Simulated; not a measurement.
Single-point calculation, with input and output: GdNi

GdNi (4 atoms in the cell), computed with DFT LDA+U, scalar-relativistic, plane waves, PAW, Ueff = 7 eV on Gd f, spin-polarised.

It belongs to a series of runs on one base structure; here: coarse mesh, to find the state of the open shells. Figures and captions count atoms from 1; the log counts them from 0 in places.

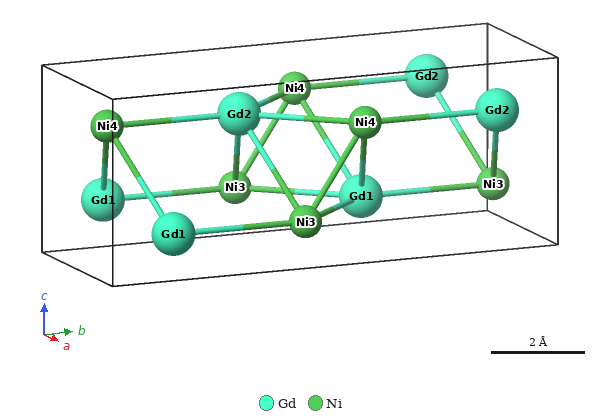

Fig. 1: The structure (ball-and-stick view of the cell 2 times as large as that of the calculation, set on its symmetry axes, seen slightly off an axis; atoms are numbered from 1 in the order of the input). An atom can appear more than once, as a periodic image. Near neighbours in the periodic cell (some may lie outside the picture): Gd has 7 Ni at 2.86 to 3.12 Å; Ni has 7 Gd at 2.86 to 3.12 Å and 2 Ni at 2.50 Å.

### The input
```yaml
crystal:
  lattice:
    - [1.8939511105, -5.2579062213, 0.0]
    - [1.8939511105, 5.2579062213, 0.0]
    - [0.0, 0.0, 4.1403394449]
  atoms:
    - { symbol: Gd, position: [0.8632314844, 0.1367685156, 0.25], spin: 7.0 }
    - { symbol: Gd, position: [0.1367685156, 0.8632314844, 0.75], spin: -7.0 }
    - { symbol: Ni, position: [0.5668392927, 0.4331607073, 0.25], spin: 0.8 }
    - { symbol: Ni, position: [0.4331607073, 0.5668392927, 0.75], spin: 0.8 }
basis:
  ecutwfc: 420
  ecutrho_ratio: 4
kpoints:
  mp_grid: { grid: [4, 4, 4] }
hamiltonian:
  xc: lda
  hubbard: { sites: [{ species: Gd, l: f, u_eff: 7.0 }] }
scf:
  occupations: { method: gaussian, width: 0.05 }
output:
  forces: true
  stress: true
  eigenvalues: true
  populations: true
  hubbard: { sites: [{ species: Gd, l: f }] }
magnetization:
  spin_polarized: true
```

Machine: 4 threads of Arm Neoverse V2, 24 GiB of memory available, shared host.

Run as:
```bash
dft run input.yaml --threads 4 --pin off --max-ram 9216MiB --backend cpu --events-out ev --progress --plain --runs-dir out
```

### Output
```
Gd: projections on atomic orbitals take those of the free atom [Kr 4d10] 4f7 5s2 5p6 5d1 6s2, of charge +0.00 (hamiltonian.pseudopotentials.projection_atoms); the dataset's partial waves leave at most 2.5e-4 of an orbital's norm unspanned inside its sphere
Ni: projections on atomic orbitals take those of the free atom [Ne] 3s2 3p6 3d8 4s2, of charge +0.00 (hamiltonian.pseudopotentials.projection_atoms); the dataset's partial waves leave at most 1.6e-6 of an orbital's norm unspanned inside its sphere
Engine: dft, aarch64-unknown-linux-gnu
Pseudopotentials: kind: paw
Pseudopotential: Gd, paw, valence charge 18, recommended cutoff 420 eV (normal), Gd.paw
Pseudopotential: Ni, paw, valence charge 18, recommended cutoff 420 eV (normal), Ni.paw
Functional definition: SPW92
  exchange = slater_x
  correlation = pw_c
Crystal: 4 atoms, lattice volume = 82.461 Å³
Basis set: ecut = 420 eV, 1623 PW (Γ)
Bands: 53, of which v1, the nominal top of the filled ones, is band 36 counted from 1 (35 counted from 0)
Symmetry: 4 space group operations
Space group: Amm2 (ITA 38), of the structure as read, at distance tolerance 4.4e-5 Å
Magnetic group: BNS 38.187 (UNI 285), of the structure as read, at distance tolerance 4.4e-5 Å
k-points: 21 of 64 (time reversal used)
Non-local potential: Gd, projectors of the file, l = 0: 3, l = 1: 2, l = 2: 2, l = 3: 3
Non-local potential: Ni, projectors of the file, l = 0: 3, l = 1: 2, l = 2: 3, l = 3: 1
PAW form: soft (Blöchl's): semilocal exchange-correlation on the pseudo side does not see the compensation charge
PAW frozen core: Gd, regenerated for the run's functional, and the local potential with it (the file was generated under x = pbe(κ = 0.804, μ = 0.2195149727645171), c = pbe(β = 0.06672455060314922))
PAW frozen core: Ni, regenerated for the run's functional, and the local potential with it (the file was generated under x = pbe(κ = 0.804, μ = 0.2195149727645171), c = pbe(β = 0.06672455060314922))
PAW one-centre angular grid: Gd, 590 points (default); XC on 64 Gauss nodes
PAW one-centre angular grid: Ni, 590 points (default); XC on 64 Gauss nodes
Initial density: superposition of atomic densities (chi_scale 0.1, normalization cell)
Starting moments: Σ|m| = 1.6 μB on 2 of 4 sites
Initial wavefunctions: pseudopotential atomic-orbital guess
Functional: x = slater, c = lda
SCF iter   1: F=—  HF=-29804.427433 eV  |F-HF|=—  |Δ(HF+E_count)|=         —  Δρ=1.36e-1 (↑5.35e-2 ↓1.36e-1)  dr2=3.04e1  dr2_m=2.57e0  M=0.170 μB ∫|m|=14.377 μB  β_m=0.30  ethr=3.10e-3  ⟨swp⟩=5.8  Hψ=7198  notcnv=0  defer=91
preconditioner: auto → Kerker (q_TF=auto, 2.667 Å⁻¹)  [metal: Δε(μ)=0.039 eV  Ē_g=12.384 eV  σ=0.050 eV  W_gap=0.41  n_scr=26 (ndim 8)  ℏωp=29.5 eV  f_vac=0.000  D(μ)=2.21/eV (n_scr^D=12)]
spin=Collinear: Kerker preconditioning applied to the charge; magnetization (m = ρ↑ − ρ↓) channel mixes plain (no charge-response kernel on spin).
SCF iter   2: F=—  HF=-29802.513307 eV  |F-HF|=—  |Δ(HF+E_count)|=    1.91e0  Δρ=6.85e-2 (↑6.85e-2 ↓3.61e-2)  dr2=4.01e0  dr2_m=1.05e0  M=0.248 μB ∫|m|=14.647 μB  β_m=0.31  ethr=3.10e-3  ⟨swp⟩=2.4  Hψ=4731  notcnv=0
SCF iter   3: F=—  HF=-29802.256641 eV  |F-HF|=—  |Δ(HF+E_count)|=   2.57e-1  Δρ=6.00e-2 (↑2.53e-2 ↓6.00e-2)  dr2=7.16e0  dr2_m=7.73e-1  M=0.163 μB ∫|m|=14.480 μB  β_m=0.12  ethr=3.10e-3  ⟨swp⟩=2.0  Hψ=4450  notcnv=0
SCF iter   4: F=—  HF=-29801.867487 eV  |F-HF|=—  |Δ(HF+E_count)|=   3.89e-1  Δρ=4.04e-2 (↑4.04e-2 ↓2.01e-2)  dr2=1.50e0  dr2_m=3.01e-1  M=0.163 μB ∫|m|=14.609 μB  β_m=0.35  ethr=3.10e-3  ⟨swp⟩=2.7  Hψ=3438  notcnv=0
SCF iter   5: F=—  HF=-29801.485541 eV  |F-HF|=—  |Δ(HF+E_count)|=   3.82e-1  Δρ=7.51e-3 (↑7.51e-3 ↓5.80e-3)  dr2=1.43e-1  dr2_m=1.66e-2  M=0.024 μB ∫|m|=14.527 μB  β_m=0.51  ethr=2.08e-3  ⟨swp⟩=3.0  Hψ=4134  notcnv=0
SCF iter   6: F=—  HF=-29801.497406 eV  |F-HF|=—  |Δ(HF+E_count)|=   1.19e-2  Δρ=1.54e-2 (↑1.54e-2 ↓1.50e-2)  dr2=5.79e-1  dr2_m=2.45e-3  M=0.009 μB ∫|m|=14.531 μB  β_m=0.51  ethr=1.99e-4  ⟨swp⟩=4.0  Hψ=5105  notcnv=0
SCF iter   7: F=—  HF=-29801.464462 eV  |F-HF|=—  |Δ(HF+E_count)|=   3.29e-2  Δρ=6.18e-3 (↑6.18e-3 ↓4.74e-3)  dr2=7.43e-2  dr2_m=1.01e-3  M=-0.000 μB ∫|m|=14.528 μB  β_m=0.54  ethr=1.99e-4  ⟨swp⟩=2.5  Hψ=3771  notcnv=0
SCF iter   8: F=—  HF=-29801.460400 eV  |F-HF|=—  |Δ(HF+E_count)|=   4.06e-3  Δρ=1.71e-3 (↑1.13e-3 ↓1.71e-3)  dr2=4.77e-3  dr2_m=1.14e-4  M=-0.001 μB ∫|m|=14.521 μB  β_m=0.77  ethr=1.03e-4  ⟨swp⟩=2.0  Hψ=2937  notcnv=0
SCF iter   9: F=—  HF=-29801.460761 eV  |F-HF|=—  |Δ(HF+E_count)|=   3.61e-4  Δρ=1.01e-3 (↑4.76e-4 ↓1.01e-3)  dr2=1.45e-3  dr2_m=6.99e-5  M=0.001 μB ∫|m|=14.521 μB  β_m=0.79  ethr=6.62e-6  ⟨swp⟩=1.5  Hψ=2348  notcnv=0
SCF iter  10: F=—  HF=-29801.460682 eV  |F-HF|=—  |Δ(HF+E_count)|=   7.89e-5  Δρ=2.68e-4 (↑2.68e-4 ↓1.47e-4)  dr2=9.13e-5  dr2_m=1.34e-5  M=0.001 μB ∫|m|=14.523 μB  β_m=0.90  ethr=2.01e-6  ⟨swp⟩=1.2  Hψ=2239  notcnv=0
SCF iter  11: F=—  HF=-29801.460690 eV  |F-HF|=—  |Δ(HF+E_count)|=   8.26e-6  Δρ=2.21e-4 (↑2.21e-4 ↓1.08e-4)  dr2=8.05e-5  dr2_m=3.04e-6  M=0.000 μB ∫|m|=14.523 μB  β_m=0.80  ethr=1.27e-7  ⟨swp⟩=2.3  Hψ=3405  notcnv=0
Initial density: handed on by an earlier stage of this run
Starting moments: Σ|m| = 1.6 μB on 2 of 4 sites; this step starts from the density that it was given
iter 1 solved again at ethr=9.56e-8 eV; its pass at ethr=1.39e-6 eV (dr2=6.89e-5 eV) is discarded
SCF iter   1: F=—  HF=-29801.460694 eV  |F-HF|=—  |Δ(HF+E_count)|=         —  Δρ=2.32e-4 (↑2.32e-4 ↓1.19e-4)  dr2=9.38e-5  dr2_m=3.03e-6  M=0.000 μB ∫|m|=14.523 μB  ethr=9.56e-8  ⟨swp⟩=3.0  Hψ=15523  notcnv=0
iteration 1: the SCF starts in the orbital order of the open f shells that the search before it chose, by its bands or by converging an SCF in each of two, with that order's moments; no other order was found more than 0.2 meV higher (one found slightly lower counts as degenerate)
preconditioner: auto → Resta (q_TF=auto, 2.667 Å⁻¹)  ε∞=7.5  [insulator: Δε(μ)=0.059 eV  Ē_g=11.558 eV  σ=0.050 eV  W_gap=0.58  n_scr=26 (ndim 8)  ℏωp=29.5 eV  f_vac=0.000  D(μ)=1.72/eV (n_scr^D=12)  ε∞_Penn≈7.5]
spin=Collinear: Resta preconditioning applied to the charge; magnetization (m = ρ↑ − ρ↓) channel mixes plain (no charge-response kernel on spin).
SCF iter   2: F=—  HF=-29801.461637 eV  |F-HF|=—  |Δ(HF+E_count)|=         —  Δρ=2.14e-3 (↑2.10e-3 ↓2.14e-3)  dr2=1.31e-2  dr2_m=2.87e-6  M=0.000 μB ∫|m|=14.518 μB  β_m=0.30  ethr=9.56e-8  ⟨swp⟩=3.0  Hψ=4401  notcnv=0
Mixer restart at iter 2: flushing history
SCF iter   3: F=—  HF=-29801.462057 eV  |F-HF|=—  |Δ(HF+E_count)|=   4.20e-4  Δρ=2.74e-3 (↑2.74e-3 ↓2.67e-3)  dr2=1.77e-2  dr2_m=2.94e-6  M=-0.000 μB ∫|m|=14.526 μB  β_m=0.17  ethr=9.56e-8  ⟨swp⟩=3.7  Hψ=5120  notcnv=0
SCF iter   4: F=—  HF=-29801.460753 eV  |F-HF|=—  |Δ(HF+E_count)|=   1.30e-3  Δρ=5.97e-4 (↑5.97e-4 ↓5.51e-4)  dr2=6.43e-4  dr2_m=5.43e-7  M=0.000 μB ∫|m|=14.523 μB  β_m=0.36  ethr=9.56e-8  ⟨swp⟩=3.0  Hψ=4199  notcnv=0
SCF iter   5: F=—  HF=-29801.460697 eV  |F-HF|=—  |Δ(HF+E_count)|=   5.54e-5  Δρ=2.61e-4 (↑2.55e-4 ↓2.61e-4)  dr2=1.86e-4  dr2_m=2.80e-7  M=-0.000 μB ∫|m|=14.522 μB  β_m=0.27  ethr=9.56e-8  ⟨swp⟩=2.0  Hψ=3726  notcnv=0
SCF iter   6: F=—  HF=-29801.460684 eV  |F-HF|=—  |Δ(HF+E_count)|=   1.29e-5  Δρ=7.49e-5 (↑7.49e-5 ↓5.41e-5)  dr2=6.93e-6  dr2_m=1.08e-7  M=0.000 μB ∫|m|=14.522 μB  β_m=0.58  ethr=9.56e-8  ⟨swp⟩=2.0  Hψ=2568  notcnv=0
SCF iter   7: F=—  HF=-29801.460685 eV  |F-HF|=—  |Δ(HF+E_count)|=   9.80e-7  Δρ=7.69e-5 (↑7.69e-5 ↓6.23e-5)  dr2=1.09e-5  dr2_m=4.81e-8  M=0.000 μB ∫|m|=14.522 μB  β_m=0.79  ethr=9.63e-9  ⟨swp⟩=1.5  Hψ=2373  notcnv=0
SCF iter   8: F=—  HF=-29801.460685 eV  |F-HF|=—  |Δ(HF+E_count)|=   4.28e-7  Δρ=2.31e-5 (↑2.31e-5 ↓1.92e-5)  dr2=1.17e-6  dr2_m=1.03e-8  M=-0.000 μB ∫|m|=14.522 μB  β_m=0.69  ethr=9.63e-9  ⟨swp⟩=1.5  Hψ=2674  notcnv=0
SCF iter   9: F=—  HF=-29801.460685 eV  |F-HF|=—  |Δ(HF+E_count)|=   1.21e-7  Δρ=9.19e-6 (↑5.53e-6 ↓9.19e-6)  dr2=1.42e-7  dr2_m=2.68e-9  M=0.000 μB ∫|m|=14.522 μB  β_m=0.84  ethr=1.63e-9  ⟨swp⟩=1.9  Hψ=2717  notcnv=0
SCF iter  10: F=-29801.460685 eV  HF=-29801.460685 eV  |F-HF|=2.74e-9  |Δ(HF+E_count)|=   4.27e-9  Δρ=1.24e-6 (↑1.12e-6 ↓1.24e-6)  dr2=2.31e-9  dr2_m=3.69e-10  M=0.000 μB ∫|m|=14.522 μB  ethr=1.39e-10  ⟨swp⟩=3.0  Hψ=7227  notcnv=0
SCF 1 converged in 10 iterations: F = -29801.460685 eV  dr2 = 2.31e-9
  greatest PAW one-centre occupation: 1.002 electrons in one spin orbital (limit 2), on the Ni atom at site 3 (counted from 0), in its partial waves of l = 1
SCF converged after 21 iterations (11 of them in the search for the orbital order of the open f shells)
Magnetization: 0.0000 μB (36.0000 up, 36.0000 down)
Absolute magnetization: 14.5214 μB (∫|ρ↑−ρ↓|, with the PAW one-centre terms)
Spin contamination: 7.0966 ħ² per cell (⟨S²⟩ above its minimum at these occupations)
Per-site moments (μB) at R_I (Å): [(7.062630165554435, 1.179156091715404), (-7.062634154988895, 1.179156091715404), (0.008753335050024824, 1.0322151797863646), (-0.008741362630024634, 1.0322151797863646)]
Free energy (F): -29801.460685 eV
Harris-Foulkes:  -29801.460685 eV  (|F-HF|=2.74e-9)
Internal energy: -29801.458537 eV  (E = F + TS)
E sigma→0 (E₀):  -29801.459611 eV
Entropy (-TS):   -0.002148 eV (-0.537 meV/atom)
Fermi energy:    14.377017 eV
--- Per-component energies (eV) ---
  E_band       = -729.412381
  E_kinetic    = 1381.964393
  E_local      = -12715.969311  (includes V_loc(G=0)·N_el)
  E_nonlocal   = 1865.992896
  E_hartree    = 5394.311475
  E_xc         = -633.244215
  E_vxc        = -725.711402  (∫ρ·V_xc dr)
  E_hubbard    = 0.168022  (on-site DFT+U / exact-exchange correction)
  E_vhub       = -48.785170  (the Hubbard potential's part of the band-sum identity)
  E_paw        = -15620.095288  (= ΣΔE_a)
  E_vpaw       = -1275.526547  (= ΣTr[D̂ρ^β])
  E_aug_tail   = 0.000879  (compensation charges beyond the density's cutoff)
  E_ewald      = -9478.013695
  E_core_change = 3.426307  (= ΣΔE_core)
  E_smearing   = -0.002148  (= −TS)
  E_closure    = 0.000000  (closes the sum)
  Σ components = -29801.460685   (vs F -29801.460685, Δ=0.00e0)
--- Forces (eV/Å), atoms counted from 1 ---
  atom   1  Gd     0.00000000    -0.05819838     0.00000000
  atom   2  Gd     0.00000000     0.05819782     0.00000000
  atom   3  Ni     0.00000000    -0.08407244     0.00000000
  atom   4  Ni     0.00000000     0.08407140     0.00000000
  max |Σ_I F_I| component: 1.60e-6 eV/Å
--- Stress (GPa, compression-positive) ---
       -6.718646       0.000000       0.000000
        0.000000      -7.117297       0.000000
        0.000000       0.000000      -4.591006
  P = ⅓ Tr σ = -6.1423 GPa (-61.423 kbar)
--- Band table (eV; the first three rows and the last of 42) ---
  k-point 0 ↑: bands = ["-87.7614", "-87.7469", "-48.6304", "-48.6051", "-48.5894", "-48.5761", "-48.5695", "-48.5546", "-30.7203", "-27.7502", "-8.2021", "-8.0824", "-8.0024", "-5.9356", "-5.8494", "-5.7602", "5.9759", "5.9943", "5.9988", "6.0108", "6.0146", "6.0220", "6.0349", "8.1343", "11.1401", "11.4469", "11.6253", "11.8360", "11.9859", "12.4822", "12.9758", "12.9958", "13.0112", "13.1441", "13.2273", "15.3070", "15.4524", "15.5161", "16.3071", "16.4065", "17.1254", "17.5232", "17.8989", "18.0015", "18.0235", "18.0714", "18.0762", "18.2363", "18.4049", "18.5635", "18.7617", "19.6426", "20.1597"]
  k-point 1 ↑: bands = ["-87.7602", "-87.7481", "-48.6290", "-48.6093", "-48.5886", "-48.5727", "-48.5702", "-48.5554", "-30.7183", "-27.7480", "-8.1830", "-8.1345", "-7.9999", "-5.9504", "-5.9328", "-5.7579", "5.9783", "5.9945", "6.0047", "6.0080", "6.0132", "6.0162", "6.0410", "8.8873", "11.2175", "11.4575", "11.8976", "12.1263", "12.3570", "12.3615", "12.3945", "12.9167", "13.2407", "13.3052", "13.4543", "14.4146", "15.2537", "15.4910", "15.5364", "16.0842", "16.4538", "17.5008", "17.9793", "18.0234", "18.0323", "18.0765", "18.0857", "18.1864", "18.3464", "18.9728", "19.3647", "19.5875", "20.6923"]
  k-point 2 ↑: bands = ["-87.7588", "-87.7495", "-48.6262", "-48.6149", "-48.5878", "-48.5710", "-48.5682", "-48.5572", "-30.7163", "-27.7458", "-8.1861", "-8.1632", "-7.9974", "-6.0158", "-5.9637", "-5.7555", "5.9807", "5.9886", "5.9942", "6.0151", "6.0163", "6.0171", "6.0481", "10.6096", "10.6613", "11.5550", "11.6175", "12.3053", "12.3182", "12.3486", "12.3610", "12.9968", "13.0737", "13.2850", "13.3430", "14.6969", "15.0138", "15.4109", "15.4401", "15.5570", "15.6002", "17.8093", "17.9824", "18.0101", "18.0193", "18.0642", "18.0911", "18.1508", "18.3627", "19.0598", "19.7302", "19.9756", "21.2413"]
  k-point 20 ↓: bands = ["-87.7588", "-87.7495", "-48.6262", "-48.6150", "-48.5878", "-48.5710", "-48.5681", "-48.5571", "-30.7162", "-27.7454", "-8.2142", "-8.1995", "-7.9972", "-5.9705", "-5.9320", "-5.7550", "5.9848", "5.9879", "5.9959", "6.0127", "6.0138", "6.0177", "6.0480", "11.0004", "11.0898", "11.7805", "11.8906", "12.1635", "12.1695", "12.2413", "12.2431", "12.7484", "12.7494", "12.9921", "13.0493", "14.1196", "14.1317", "16.1516", "16.1880", "16.5762", "16.8197", "17.5641", "17.8202", "17.9686", "18.0336", "18.0556", "18.0800", "18.1331", "18.2010", "18.3631", "18.6554", "18.8121", "19.9998"]
Occupation matrices written to [file]
--- Löwdin populations: 4 sites ---
  site symbol       q [e]    m [muB]
     0     Gd     18.0688     7.2655
     1     Gd     18.0688    -7.2655
     2     Ni     17.7658     0.0142
     3     Ni     17.7658    -0.0142
  spilling = 0.004595 (of n_electrons = 72.000000)
--- Occupation matrices: 2 shells (run DFT+U table (all-electron-ortho-atomic); ε = 1.65e-5) ---
  Gd0 f_4F: site group C2v (mm2)
  Gd0 f_4F up     Tr n = 6.9966  λ = 0.999 0.999 0.999 1.000 1.000 1.000 1.000  [xz2 0.70 B1(1.00) | 3× xyz 0.33 A1(0.33) | 2× yz2 0.38 A1(0.50) | z3 0.99 B2(1.00)]
  Gd0 f_4F dn     Tr n = 0.0207  λ = 0.002 0.002 0.002 0.003 0.003 0.004 0.004  [yz2 0.68 A1(1.00) | z3 0.72 B2(1.00) | x(x2-3y2) 0.60 B1(1.00) | y(3x2-y2) 0.68 A1(1.00) | xyz 1.00 A2(1.00) | xz2 0.60 B1(1.00) | z(x2-y2) 0.72 B2(1.00)]
  Gd1 f_4F: site group C2v (mm2)
  Gd1 f_4F up     Tr n = 0.0207  λ = 0.002 0.002 0.002 0.003 0.003 0.004 0.004  [yz2 0.68 A1(1.00) | z3 0.72 B2(1.00) | x(x2-3y2) 0.60 B1(1.00) | y(3x2-y2) 0.68 A1(1.00) | xyz 1.00 A2(1.00) | xz2 0.60 B1(1.00) | z(x2-y2) 0.72 B2(1.00)]
  Gd1 f_4F dn     Tr n = 6.9966  λ = 0.999 0.999 0.999 1.000 1.000 1.000 1.000  [xz2 0.70 B1(1.00) | 3× xyz 0.33 A1(0.33) | 2× yz2 0.38 A1(0.50) | z3 0.99 B2(1.00)]
  Tr n, λ and their labels are of the run-group-symmetrised matrices; stabiliser: 8 of 16 elements of G0×{1,Θ} (closed), max defect 3.0e-8 at τ = 3.5e-6
```

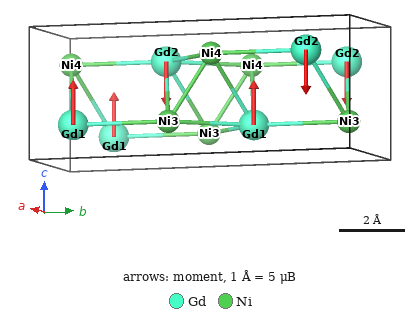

Fig. 2: Magnetic moments of the sites as red arrows (ball-and-stick view of the cell 2 times as large as that of the calculation, set on its symmetry axes, seen at an oblique angle; atoms are numbered from 1 in the order of the input); small moments hardly show. The run is collinear, so the axis drawn is arbitrary. Site moments: Gd2 (−7.06 μB); Gd1 (7.06 μB). They are counted near the atoms and needn't add up to the moment of the cell.

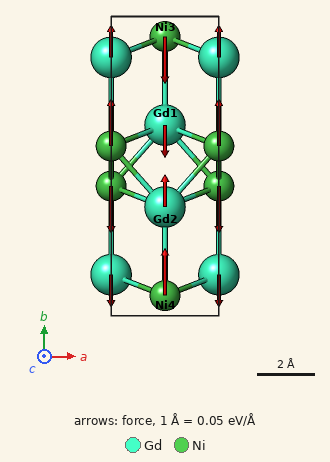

Fig. 3: Forces on the atoms as red arrows (ball-and-stick view of the cell 2 times as large as that of the calculation, set on its symmetry axes, along the c axis; atoms are numbered from 1 in the order of the input). The largest act on Ni3, Ni4 (0.08 eV/Å); Gd1, Gd2 (0.06 eV/Å). The geometry is not a stationary point of this energy.

### Results in brief

- outcome: converged
- space group (tolerance 0.01 Å): Cmcm (63)
- electrons treated: 72
- free energy: −29801.4607 eV
- Fermi energy: 14.377 eV
- gap on the k-point mesh: none (metallic)
- net moment of the cell: 0.00 μB
- integrated absolute moment: 14.52 μB
- pressure: −6.14 GPa
- largest force (length of the vector): 0.084 eV/Å
- wall time: 14 s (CPU time 53 s)
- peak memory: 0.46 GiB

DFT+U on an f shell has many self-consistent states, and spin–orbit coupling is left out here. The cell is under a tension of 6.1 GPa at this level, so it is not at its equilibrium volume.
